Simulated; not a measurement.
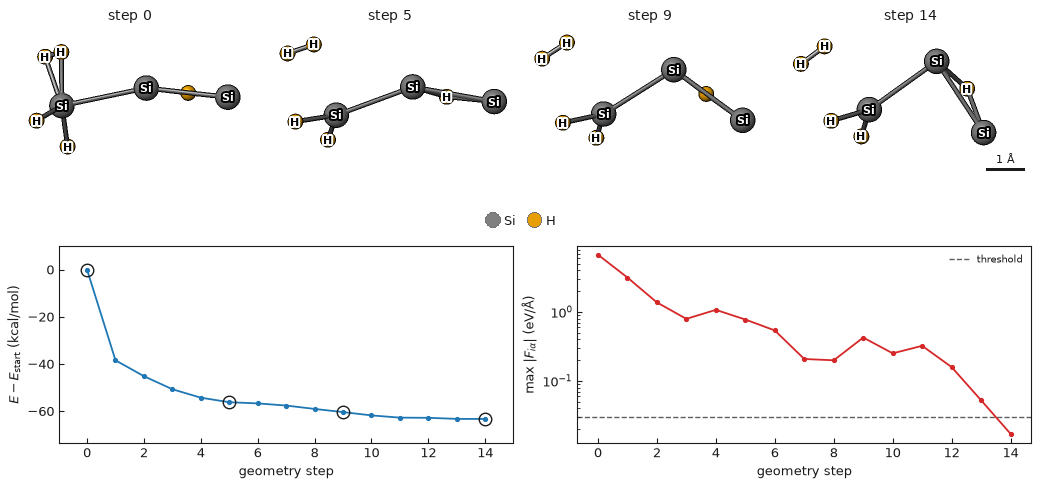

Frames of a relaxation of Si$_{3}$H$_{5}$ (charge +1), marked on the history of the run. Style: ball-and-stick. Shown face on.

The calculation used RKS PBE-D4/def2-SVP. Settings: force threshold 0.03 eV/Å; at most 250 steps.

**Describe the path.**

The atom that moves furthest after the best rigid fit is a Si atom (1.14 Å). By element the largest moves are Si 1.14 Å, H 0.67 Å. Some distances before and after: H–Si 1.478 → 2.324 Å, H–Si 1.420 → 2.178 Å, Si–Si 2.398 → 2.273 Å, H–H 0.690 → 0.784 Å. Bonds break: H–Si (1.42 → 2.18 Å), H–Si (1.48 → 2.32 Å). Bond angles that change, for instance: Si–Si–Si 157.6° → 87.5°, Si–Si–H 112.6° → 86.3°, Si–Si–H 104.7° → 127.1°. Among other motions, groups turn about Si–Si by about 35°. Over 14 geometry steps the energy falls by 63.3 kcal/mol. Largest force component: 6.7 eV/Å at the start, 0.017 eV/Å at the end. The run took 19 s on 2 threads of Arm Neoverse V1, on a shared host. From step 0 to 5: a Si atom moves most (0.51 Å), energy −56.2 kcal/mol. From step 5 to 9: a Si atom moves most (0.60 Å), energy −4.19 kcal/mol. From step 9 to 14: a Si atom moves most (0.61 Å), energy −2.90 kcal/mol.
